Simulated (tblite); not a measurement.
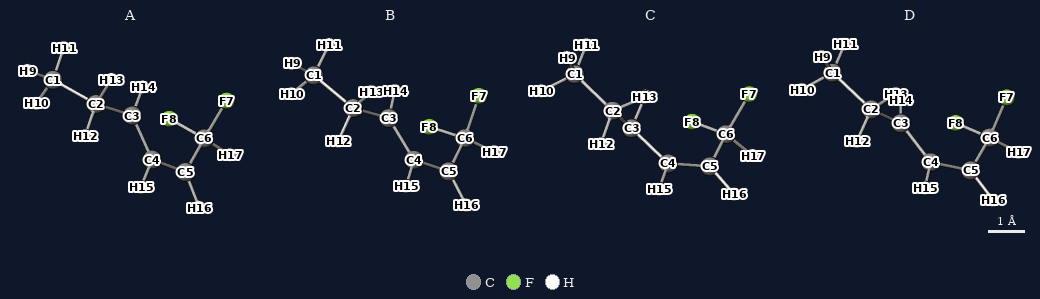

4 geometries from one relaxation of C6H9F2 (multiplicity 2), in shuffled order. The picture is a ball-and-stick view, seen from a free direction.

The calculation used GFN2-xTB geometry optimisation, gas phase (tblite). 

Q: Order the frames from highest to lowest energy.

A: C, D, B, A. They are steps 0, 16, 41, 123, at +134.1 kJ/mol, +16.0 kJ/mol, +2.18 kJ/mol relative to the last. After 123 geometry steps the energy has fallen by 134.1 kJ/mol. The largest move after the best rigid fit is that of C3, 0.95 Å. Largest moves by element: C 0.95 Å, H 0.81 Å, F 0.21 Å. Some distances before and after: C3–C4 1.481 → 1.375 Å, C2–C3 1.553 → 1.481 Å, C4–C5 1.326 → 1.380 Å, C1–H10 1.133 → 1.087 Å. Bond angles that change, for instance: C2–C3–C4 103.9° → 123.8°, C2–C3–H14 104.2° → 116.2°, C5–C6–H17 104.9° → 113.0°. Groups turn about C5–C6 by about 25°.

Timing: the GFN2-xTB geometry optimisation behind this (17 atoms in its input) needed 1.9 s of wall time on one thread of AMD EPYC, with a peak memory of 0.18 GiB. The host was shared, so the time is rough.
